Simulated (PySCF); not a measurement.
```xyz
16
charge 0, multiplicity 1
C    -2.5366   -0.5092    0.0703
C    -1.5739    0.5639   -0.3766
O    -1.9567    1.5783   -0.9162
C    -0.1296    0.3226   -0.1264
C     0.7907    1.2347   -0.4996
Ge    2.5645    0.5909   -0.0212
C     1.6970   -1.0015    0.6965
C     0.3761   -0.8919    0.5239
H    -3.5520   -0.2057   -0.1720
H    -2.4530   -0.6615    1.1446
H    -2.3109   -1.4470   -0.4338
H     0.4908    2.1494   -0.9826
H     3.4766    0.3608   -1.1874
H     3.2857    1.4414    0.9794
H     2.1430   -1.8624    1.1654
H    -0.3193   -1.6538    0.8425
```

What structure does this define?

The molecule is C6H8GeO. SMILES: `CC(=O)C1=[CH][GeH2][CH]=C1`. Among its groups: ketone, alkene. The point group is Cs. Coordination, clear cases only: 1 C tetrahedral; 5 C trigonal planar.

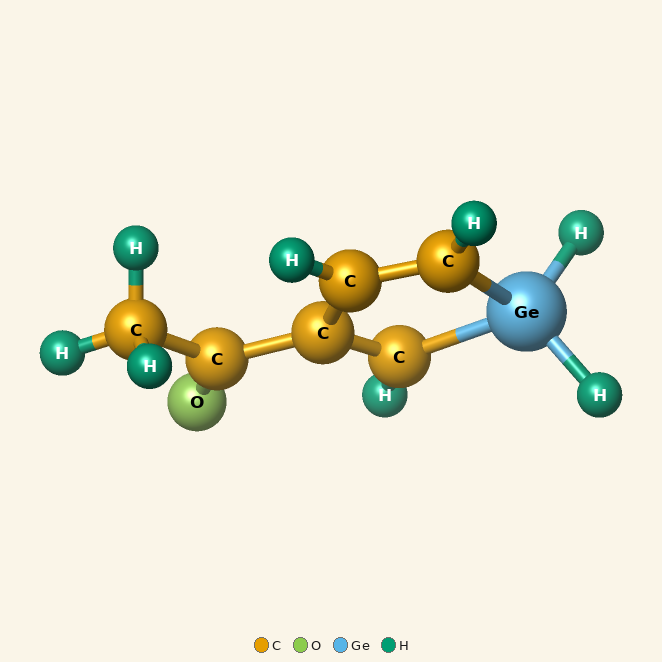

(Drawn from a calculation with PySCF.)

Time and hardware: the TDDFT B3LYP/def2-SVPD run behind this (16 atoms in its input) took 70 s of wall time on one thread of Arm Neoverse V1, with a peak memory of 0.99 GiB. The host was shared with other jobs.
